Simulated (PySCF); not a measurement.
# Run report: GaH$_{3}$O$_{3}$ (charge −1), EPR calculation

System: GaH$_{3}$O$_{3}$, charge −1, multiplicity 2.
Method: UKS BHandHLYP, IGLO-III on O, def2-TZVP-core on Ga, pcH-1 on H, non-relativistic, mean-field spin-orbit, GIAO (PySCF 2.14.0).

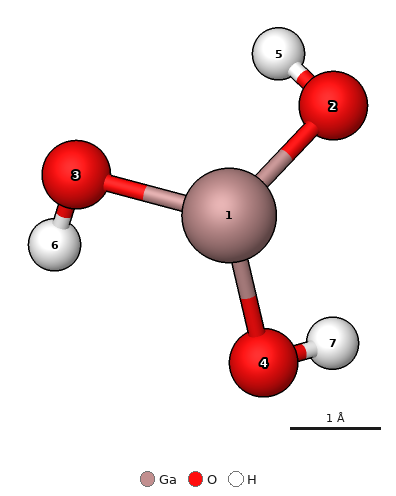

Fig. 1: The structure as given in the input (ball-and-stick view, seen on its broad side; atoms are numbered from 1 in the order of the input). Sticks mark near contacts.

**The input**
```
{"job": {"kind": "epr", "xc": "BHandHLYP"}, "charge": -1, "multiplicity": 2}
Ga     0.054769    -0.288798     0.807035
O      0.873289    -1.433897    -0.438761
O      0.871038     1.384435     0.552714
O     -1.705490    -0.066593     0.185598
H      1.545250    -0.859367    -0.827453
H      0.130096     1.922949     0.246763
H     -1.738340    -0.692746    -0.548766
```

The first line tells a small driver script what to run in PySCF; the rest is the geometry in Å.

Run as:
```bash
OMP_NUM_THREADS=1 python <driver script> task.json out
```

**Output**
```
UKS, coarse grid
  cycle   1  E = -2152.06964210  |g| = 1.32e+00
  cycle   2  E = -2151.77958614  |g| = 1.41e+00
  cycle   3  E = -2152.39820673  |g| = 2.30e-01
  cycle   4  E = -2152.41565334  |g| = 2.47e-02
  cycle   5  E = -2152.41585391  |g| = 1.29e-02
  cycle   6  E = -2152.41591763  |g| = 2.80e-03
  cycle   7  E = -2152.41592956  |g| = 7.98e-04
  cycle   8  E = -2152.41593023  |g| = 4.63e-04
UKS, final grid
  cycle   1  E = -2152.41595983  |g| = 4.09e-04
  cycle   2  E = -2152.41595981  |g| = 5.46e-04
  cycle   3  E = -2152.41595991  |g| = 5.37e-05
  cycle   4  E = -2152.41595991  |g| = 2.56e-05
E = -2152.41595991 Eh   <S^2> = 0.7526 (exact 0.7500)
g shifts (ppm)      1          2          3
  rmc          -172       -172       -172
  gc             26         26         40
  oz_so       -6147      -6138       -103
  total       -6294      -6285       -235
hyperfine (MHz)  atom isotope    a_iso     a_fc   dipolar eigenvalues
    0  69Ga    2697.96    2707.62    -95.44    -95.35    190.79
    1   17O     -70.50     -70.43    -22.44     11.05     11.40
    2   17O     -69.45     -69.38    -22.50     11.08     11.42
    3   17O     -68.76     -68.69    -22.86     11.25     11.61
    4    1H       0.93       0.88     -7.21     -2.04      9.25
    5    1H       0.58       0.53     -7.23     -2.04      9.27
    6    1H       0.02      -0.03     -7.33     -2.09      9.42
```

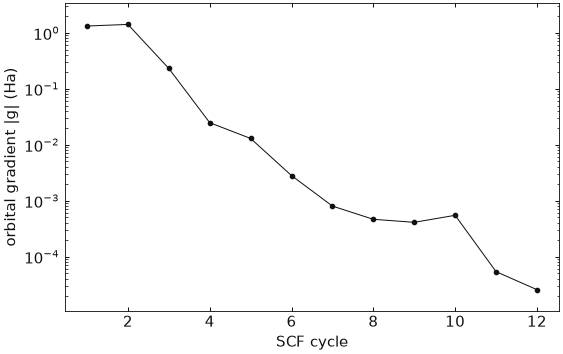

Fig. 2: Convergence of the self-consistent field: orbital gradient |g| against the SCF cycle. All cycles printed in the log are drawn one after another.

**Key numbers**

```tsv
quantity	value
outcome	converged
total energy	−2152.415960 hartree
⟨S²⟩	0.753
isotropic g	1.9980
hardware	1 CPU thread, shared host
wall time	35 s
peak memory	0.77 GiB
```

Hardware: one thread of AMD EPYC 9R45. The machine was shared with other jobs.
